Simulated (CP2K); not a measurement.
# CH6BN (SMILES BCN) at PM6

Aim: the vertical ionisation energy of CH6BN at PM6, from 2 runs. 

The calculation is run with CP2K 2026.2.

1 further run of the same task is left out (set aside as unsound or not needed).

**1. The system as given**

CH6BN: 9 atoms, total charge 0, spin state singlet. SMILES: `BCN`. The shape is that of a GFN2-xTB optimisation. This is one conformer, not always the lowest.

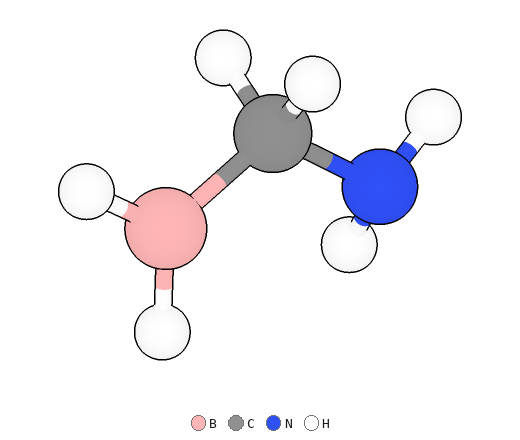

Viewed from a chosen angle; boron pink, carbon grey, nitrogen blue, hydrogen white.

**2. Energy and forces at PM6**

The input, mol.inp:

```
&GLOBAL
    PROJECT mol
    RUN_TYPE ENERGY_FORCE
    PRINT_LEVEL MEDIUM
&END GLOBAL
&FORCE_EVAL
    METHOD Quickstep
    &DFT
        CHARGE 0
        MULTIPLICITY 1
        &QS
            METHOD PM6
            EPS_DEFAULT 1.0E-10
            &SE
                &COULOMB
                    CUTOFF [angstrom] 50
                    RC_RANGE [angstrom] 0
                &END COULOMB
                &EXCHANGE
                    CUTOFF [angstrom] 50
                    RC_RANGE [angstrom] 0
                &END EXCHANGE
            &END SE
        &END QS
        &POISSON
            PERIODIC NONE
            POISSON_SOLVER ANALYTIC
        &END POISSON
        &SCF
            SCF_GUESS ATOMIC
            EPS_SCF 1.0E-06
            MAX_SCF 30
            &OT ON
                MINIMIZER DIIS
                PRECONDITIONER FULL_SINGLE_INVERSE
            &END OT
            &OUTER_SCF
                EPS_SCF 1.0E-06
                MAX_SCF 10
            &END OUTER_SCF
        &END SCF
        &PRINT
            &MOMENTS
                PERIODIC F
                REFERENCE COM
                MAX_MOMENT 1
            &END MOMENTS
            &MO_CUBES
                NLUMO 1
                NHOMO -1
                WRITE_CUBE F
            &END MO_CUBES
            &HIRSHFELD OFF
            &END HIRSHFELD
        &END PRINT
    &END DFT
    &SUBSYS
        &CELL
            ABC [angstrom] 18.7 19.8 18.1
            PERIODIC NONE
        &END CELL
        &COORD
            SCALED T
            B    0.52673797   0.56505758   0.50547956
            C    0.51982353   0.48637273   0.49857459
            N    0.47476952   0.45246919   0.55298287
            H    0.56852567   0.59259596   0.46812983
            H    0.48942406   0.59588232   0.54467790
            H    0.50146257   0.47717222   0.44115359
            H    0.57250695   0.46220808   0.50120276
            H    0.46442086   0.40411768   0.53780276
            H    0.42749305   0.47682424   0.55884641
        &END COORD
    &END SUBSYS
    &PRINT
        &FORCES ON
        &END FORCES
    &END PRINT
&END FORCE_EVAL
```

On the command line:

```bash
$ OMP_NUM_THREADS=1 cp2k.psmp mol.inp > mol.out
```

Output:

```text
CP2K| version string:                                       CP2K version 2026.2
 CP2K| Input file name                                                   mol.inp

 GLOBAL| Basis set file name                                           BASIS_SET
 GLOBAL| Potential file name                                           POTENTIAL
 GLOBAL| Coordinate file name                                      __STD_INPUT__
 GLOBAL| Method name                                                        CP2K
 GLOBAL| Project name                                                        mol
 GLOBAL| Run type                                                   ENERGY_FORCE
 GLOBAL| FFT library                                                       FFTW3
 GLOBAL| Diagonalization library                                       ScaLAPACK
 GLOBAL| Global print level                                               MEDIUM
 GLOBAL| Total number of message passing processes                             1
 GLOBAL| Number of threads for this process                                    1
 GLOBAL| CPU model name                                                  UNKNOWN

 CELL| Volume [angstrom^3]:                                          6701.706000
 CELL| Vector a [angstrom]:      18.700     0.000     0.000   |a| =    18.700000
 CELL| Vector b [angstrom]:       0.000    19.800     0.000   |b| =    19.800000
 CELL| Vector c [angstrom]:       0.000     0.000    18.100   |c| =    18.100000
 CELL| Angle (b,c), alpha [degree]:                                    90.000000
 CELL| Angle (a,c), beta  [degree]:                                    90.000000
 CELL| Angle (a,b), gamma [degree]:                                    90.000000
 CELL| Numerically orthorhombic:                                             YES
 CELL| Periodicity                                                          NONE

 GENERATE|  Preliminary Number of Bonds generated:                             0
 GENERATE|  Achieved consistency in connectivity generation.

                                   2008 - 2015

 SEMIEMPIRICAL|                             Coulomb Integral cutoff/taper values
 SEMIEMPIRICAL| Cutoff [a.u.]                                             94.486
 SEMIEMPIRICAL| Taper  [a.u.]                                             94.486
 SEMIEMPIRICAL| Range  [a.u.]                                              0.000

 SEMIEMPIRICAL|                            Exchange Integral cutoff/taper values
 SEMIEMPIRICAL| Cutoff [a.u.]                                             94.486
 SEMIEMPIRICAL| Taper  [a.u.]                                             94.486
 SEMIEMPIRICAL| Range  [a.u.]                                              0.000

 ATOMIC KIND INFORMATION

  1. Atomic kind: B                                     Number of atoms:       1

     Orbital Basis Set                                              Boron_STO-6G

       Number of orbital shell sets:                                           2
       Number of orbital shells:                                               2
       Number of primitive Cartesian functions:                               12
       Number of Cartesian basis functions:                                    4
       Number of spherical basis functions:                                    4
       Norm type:                                                              2

     AE Potential information for                                          Boron
       Gaussian exponent of the core charge distribution:               2.974420
       Electronic configuration (s p d ...):                       2   1   0   0

  2. Atomic kind: C                                     Number of atoms:       1

     Orbital Basis Set                                             Carbon_STO-6G

       Number of orbital shell sets:                                           2
       Number of orbital shells:                                               2
       Number of primitive Cartesian functions:                               12
       Number of Cartesian basis functions:                                    4
       Number of spherical basis functions:                                    4
       Norm type:                                                              2

     AE Potential information for                                         Carbon
       Gaussian exponent of the core charge distribution:               3.373250
       Electronic configuration (s p d ...):                       2   2   0   0

  3. Atomic kind: N                                     Number of atoms:       1

     Orbital Basis Set                                           Nitrogen_STO-6G

       Number of orbital shell sets:                                           2
       Number of orbital shells:                                               2
       Number of primitive Cartesian functions:                               12
       Number of Cartesian basis functions:                                    4
       Number of spherical basis functions:                                    4
       Norm type:                                                              2

     AE Potential information for                                       Nitrogen
       Gaussian exponent of the core charge distribution:               3.555556
       Electronic configuration (s p d ...):                       2   3   0   0

  4. Atomic kind: H                                     Number of atoms:       6

     Orbital Basis Set                                           Hydrogen_STO-6G

       Number of orbital shell sets:                                           1
       Number of orbital shells:                                               1
       Number of primitive Cartesian functions:                                6
       Number of Cartesian basis functions:                                    1
       Number of spherical basis functions:                                    1
       Norm type:                                                              2

     AE Potential information for                                       Hydrogen
       Gaussian exponent of the core charge distribution:              12.500000
       Electronic configuration (s p d ...):                       1   0   0   0

 MOLECULE KIND INFORMATION

 All atoms are their own molecule, skipping detailed information

 TOTAL NUMBERS AND MAXIMUM NUMBERS

  Total number of            - Atomic kinds:                                   4
                             - Atoms:                                          9
                             - Shell sets:                                    12
                             - Shells:                                        12
                             - Primitive Cartesian functions:                 72
                             - Cartesian basis functions:                     18
                             - Spherical basis functions:                     18

  Maximum angular momentum of the orbital basis functions:                     1

 MODULE QUICKSTEP: ATOMIC COORDINATES IN ANGSTROM

   Atom Kind Element         X             Y             Z       Z(eff)     Mass
      1    1 B     5      9.850000     11.188140      9.149180   3.0000  10.8110
      2    2 C     6      9.720700      9.630180      9.024200   4.0000  12.0107
      3    3 N     7      8.878190      8.958890     10.008990   5.0000  14.0067
[... 5 lines of this table left out ...]
      9    4 H     1      7.994120      9.441120     10.115120   1.0000   1.0079

 SCF PARAMETERS         Density guess:                                    ATOMIC
                        --------------------------------------------------------
                        max_scf:                                              30
                        max_scf_history:                                       0
                        max_diis:                                              4
                        --------------------------------------------------------
                        eps_scf:                                        1.00E-06
                        eps_scf_history:                                0.00E+00
                        eps_diis:                                       0.00E+00
                        eps_eigval:                                     1.00E-05
                        --------------------------------------------------------
                        level_shift [a.u.]:                             0.000000
                        --------------------------------------------------------
                        Outer loop SCF in use
                        No variables optimised in outer loop
                        eps_scf                                         1.00E-06
                        max_scf                                               10
                        No outer loop optimization
                        step_size                                       5.00E-01

 PW_GRID| Information for grid number                                          1
 PW_GRID| Cutoff [a.u.]                                                      1.0
 PW_GRID| spherical cutoff:                                                   NO
 PW_GRID|   Bounds   1             -7       7                Points:          15
 PW_GRID|   Bounds   2             -9       8                Points:          18
 PW_GRID|   Bounds   3             -7       7                Points:          15
 PW_GRID| Volume element (a.u.^3)   11.17         Volume (a.u.^3)     45225.3544
 PW_GRID| Grid span                                                    FULLSPACE

 POISSON| Solver                                                        ANALYTIC
 POISSON| Periodicity                                                       NONE

 Extrapolation method: initial_guess

 Number of electrons:                                                         18
 Number of occupied orbitals:                                                  9
 Number of molecular orbitals:                                                 9

 Number of orbital functions:                                                 18
 Number of independent orbital functions:                                     18

 SCF WAVEFUNCTION OPTIMIZATION

  ----------------------------------- OT ---------------------------------------
  Minimizer      : DIIS                : direct inversion
                                         in the iterative subspace
                                         using   7 DIIS vectors
                                         safer DIIS on
  Preconditioner : FULL_SINGLE_INVERSE : inversion of
                                         H + eS - 2*(Sc)(c^T*H*c+const)(Sc)^T
  Precond_solver : DEFAULT
  stepsize       :    0.08000000                  energy_gap     :    0.08000000
  eps_taylor     :   0.10000E-15                  max_taylor     :             4
  ----------------------------------- OT ---------------------------------------

  Step     Update method      Time    Convergence         Total energy    Change
  ------------------------------------------------------------------------------
     1 OT DIIS     0.80E-01    0.0     0.34286862       -12.3614044663 -1.24E+01
     2 OT DIIS     0.80E-01    0.0     0.23410244       -13.5432011308 -1.18E+00
     3 OT DIIS     0.80E-01    0.0     0.20548655       -14.0701746439 -5.27E-01
[... 26 lines of this table left out ...]
    30 OT DIIS     0.80E-01    0.0     0.00060064       -16.0965909152 -7.04E-05

  Leaving inner SCF loop after reaching    30 steps.

  Core-core repulsion energy [eV]:                            905.43354053498274
  Core Hamiltonian energy [eV]:                              -684.38432176613617
  Two-electron integral energy [eV]:                        -1318.11946588912656
  Electronic energy [eV]:                                   -1343.44405471069945

  Total energy [eV]:                                         -438.01051417571671

  Atomic reference energy [eV]:                               438.92273783664450
  Heat of formation [kcal/mol]:                                21.03637903292371

  outer SCF iter =    1 RMS gradient =   0.60E-03 energy =        -16.0965909152

  ----------------------------------- OT ---------------------------------------
  Minimizer      : DIIS                : direct inversion
                                         in the iterative subspace
                                         using   7 DIIS vectors
                                         safer DIIS on
  Preconditioner : FULL_SINGLE_INVERSE : inversion of
                                         H + eS - 2*(Sc)(c^T*H*c+const)(Sc)^T
  Precond_solver : DEFAULT
  stepsize       :    0.08000000                  energy_gap     :    0.08000000
  eps_taylor     :   0.10000E-15                  max_taylor     :             4
  ----------------------------------- OT ---------------------------------------

  Step     Update method      Time    Convergence         Total energy    Change
  ------------------------------------------------------------------------------
     1 OT DIIS     0.80E-01    0.0     0.00297869       -16.0966443516 -5.34E-05
     2 OT DIIS     0.80E-01    0.0     0.00235831       -16.0967471554 -1.03E-04
     3 OT DIIS     0.80E-01    0.0     0.00077833       -16.0969236204 -1.76E-04
[... 8 lines of this table left out ...]
    12 OT DIIS     0.80E-01    0.0     0.00000098       -16.0969491314 -2.11E-10

  *** SCF run converged in    12 steps ***

  Core-core repulsion energy [eV]:                            905.43354053498274
  Core Hamiltonian energy [eV]:                              -683.99757615756141
  Two-electron integral energy [eV]:                        -1318.91245222047996
  Electronic energy [eV]:                                   -1343.45380226780139

  Total energy [eV]:                                         -438.02026173281865

  Atomic reference energy [eV]:                               438.92273783664450
  Heat of formation [kcal/mol]:                                20.81159500832053

  outer SCF iter =    2 RMS gradient =   0.98E-06 energy =        -16.0969491314
  outer SCF loop converged in   2 iterations or   42 steps

 POPULATION ANALYSIS

  # Atom   Element   Kind        Atomic population                    Net charge
       1      B         1                 2.935251                      0.064749
       2      C         2                 4.313594                     -0.313594
       3      N         3                 5.501555                     -0.501555
[... 5 lines of this table left out ...]
       9      H         4                 0.797024                      0.202976
 # Total charge                          18.000000                     -0.000000

 SE_DIPOLE| Dipole type                                             non-periodic
 SE_DIPOLE| Moment [a.u.]           0.29308399       0.08559266       0.78505974
 SE_DIPOLE| Moment [Debye]          0.74494512       0.21755481       1.99542263
 SE_DIPOLE| Derivative [a.u.]       0.00000000       0.00000000       0.00000000

 *** WARNING in qs_scf_post_se.F:140 :: Printing of MO cube files not ***
 *** implemented for Semi-Empirical method.                           ***

 ENERGY| Total FORCE_EVAL ( QS ) energy [hartree]            -16.096949131389355

 FORCES| Atomic forces [hartree/bohr]
 FORCES|   Atom     x               y               z               |f|
 FORCES|      1 -6.01006319E-04 -5.55237128E-03  1.51852131E-03   5.78756791E-03
 FORCES|      2  1.25526671E-03  9.75327580E-04 -1.45934366E-02   1.46797599E-02
 FORCES|      3 -9.79632754E-03 -3.07635449E-03  1.84855652E-02   2.11458770E-02
[... 6 lines of this table left out ...]
 FORCES| Sum     1.52655666E-16  3.60822483E-16  3.79904441E-16
 FORCES| Total atomic force                                       5.45732536E-16

 MEMORY| Estimated peak process memory [MiB]                                 139

 -------------------------------------------------------------------------------
 ----                             MULTIGRID INFO                            ----
 -------------------------------------------------------------------------------
 total grid count     :          1806              cutoff [a.u.]            1.00

 -------------------------------------------------------------------------------
 -                                                                             -
 -                                T I M I N G                                  -
 -                                                                             -
 -------------------------------------------------------------------------------
 SUBROUTINE                       CALLS  ASD         SELF TIME        TOTAL TIME
                                MAXIMUM       AVERAGE  MAXIMUM  AVERAGE  MAXIMUM
 CP2K                                 1  1.0    0.004    0.004    0.463    0.463
 qs_forces                            1  2.0    0.000    0.000    0.452    0.452
 qs_energies                          1  3.0    0.000    0.000    0.450    0.450
 scf_env_do_scf                       1  4.0    0.000    0.000    0.447    0.447
 scf_env_do_scf_inner_loop           42  5.0    0.002    0.002    0.433    0.433
 qs_scf_new_mos                      42  6.0    0.000    0.000    0.394    0.394
 qs_scf_loop_do_ot                   42  7.0    0.000    0.000    0.394    0.394
 ot_scf_mini                         42  8.0    0.001    0.001    0.375    0.375
 dbcsr_multiply_generic             901 11.2    0.022    0.022    0.343    0.343
 ot_mini                             42  9.0    0.000    0.000    0.260    0.260
 qs_ot_get_derivative                42 10.0    0.000    0.000    0.219    0.219
 make_m2s                          1802 12.2    0.011    0.011    0.139    0.139
 qs_ot_get_derivative_diag           29 11.0    0.001    0.001    0.115    0.115
 multiply_cannon                    901 12.2    0.058    0.058    0.099    0.099
 qs_ot_get_p                         44  8.9    0.000    0.000    0.083    0.083
 -------------------------------------------------------------------------------

 -------------------------------------------------------------------------------
```

Run time: 0.85 s. Hardware: 1 thread of Arm Neoverse N1, shared host; peak memory 0.14 GiB.

[end of part 1 of 2]
